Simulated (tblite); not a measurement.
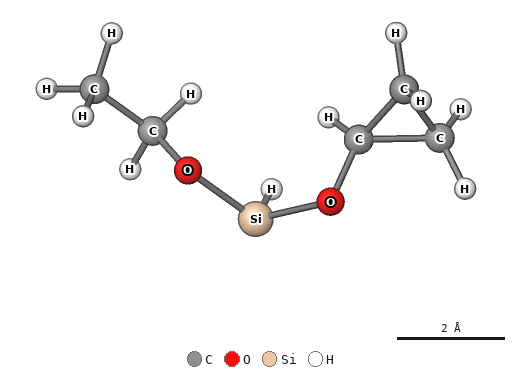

C5H11O2Si (multiplicity 2), before the relaxation. A ball-and-stick model, seen at a tilt.

Computed with tblite 0.8.0, GFN2-xTB geometry optimisation, gas phase.

```xyz
19

C    -3.2264    0.9969   -0.1862
C    -2.2598   -0.1364   -0.3604
O    -1.4694   -0.1986    0.8288
Si   -0.3371   -1.4871    0.6675
O     1.1981   -0.8233    1.0702
C     1.6670   -0.2625   -0.1152
C     2.6479    0.8675   -0.1365
C     3.1409   -0.5253   -0.4645
H    -3.3073    1.1792    0.9050
H    -2.8622    1.8822   -0.7404
H    -4.2122    0.6983   -0.6354
H    -1.5928    0.1069   -1.1808
H    -2.7978   -1.1007   -0.4689
H    -0.2248   -1.8627   -0.7676
H     0.9933   -0.3615   -0.9694
H     2.4806    1.5666   -0.9806
H     3.1019    1.2730    0.7838
H     3.6386   -1.1483    0.3159
H     3.4119   -0.6548   -1.5274
```

Question: Predict the outcome.

Answer: The largest move after the best rigid fit is that of H14, 2.17 Å. Largest moves by element: H 2.17 Å, O 1.41 Å, Si 0.78 Å, C 0.56 Å. Among the contacts that change: Si4–O5 1.720 → 1.625 Å, O3–Si4 1.723 → 1.637 Å, C6–C8 1.537 → 1.496 Å, C2–O3 1.429 → 1.391 Å. Bond angles that change, for instance: Si4–O5–C6 104.9° → 130.1°, C2–O3–Si4 108.5° → 129.3°, H12–C2–H13 114.8° → 108.4°. Among other motions, torsion angles change about C2–O3 by about 120°, Si4–O5 by about 110°, O3–Si4 by about 50°. The energy falls by 1.417 eV in 146 geometry steps.

History of the run:

| step | E − E(0), eV |
| --- | --- |
| 0 | 0.0000 |
| 1 | -0.3416 |
| 2 | -0.5300 |
| 3 | -0.5894 |
| 4 | -0.7274 |
| 5 | -0.7739 |
| 6 | -0.8361 |
| 7 | -0.8573 |
| 8 | -0.8876 |
| 9 | -0.9263 |
| 10 | -0.9704 |
| 17 | -1.1649 |
| 24 | -1.2121 |
| 31 | -1.2270 |
| 39 | -1.2758 |
| 46 | -1.2996 |
| 53 | -1.3141 |
| 60 | -1.3283 |
| 67 | -1.3574 |
| 74 | -1.3891 |
| 82 | -1.4041 |
| 89 | -1.4074 |
| 96 | -1.4082 |
| 103 | -1.4094 |
| 110 | -1.4106 |
| 117 | -1.4119 |
| 125 | -1.4142 |
| 132 | -1.4157 |
| 139 | -1.4170 |
| 146 | -1.4172 |

The structure at the end:

```xyz
19

C    -3.1953    0.8781   -0.0382
C    -2.5386   -0.2405   -0.8349
O    -1.1868   -0.3806   -0.5374
Si   -0.4707   -0.7528    0.8866
O     1.1226   -0.7993    0.5693
C     1.8473   -0.1751   -0.4198
C     2.8647    0.8546   -0.0290
C     3.3054   -0.4954   -0.5217
H    -3.1528    0.6424    1.0226
H    -2.6656    1.8123   -0.2069
H    -4.2317    0.9943   -0.3428
H    -2.6010   -0.0257   -1.9079
H    -3.0590   -1.1875   -0.6409
H    -0.7651   -2.1136    1.3155
H     1.2863   -0.0170   -1.3343
H     3.0015    1.7132   -0.6679
H     2.9753    1.0592    1.0242
H     3.7086   -1.1825    0.2051
H     3.7453   -0.5745   -1.5036
```

The end point in the same view:

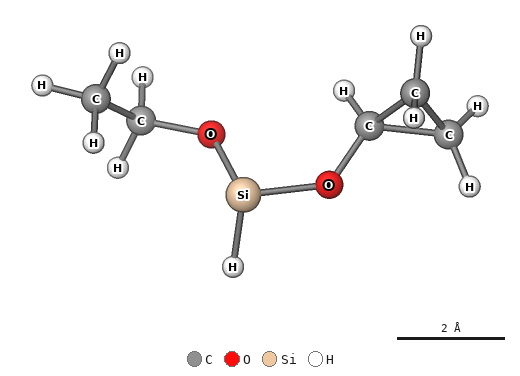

Time and hardware: the GFN2-xTB geometry optimisation behind this (19 atoms in its input) needed 0.88 s (wall time) on one thread of Arm Neoverse V2, with a peak memory of 0.18 GiB. The host was shared, so the time is rough.
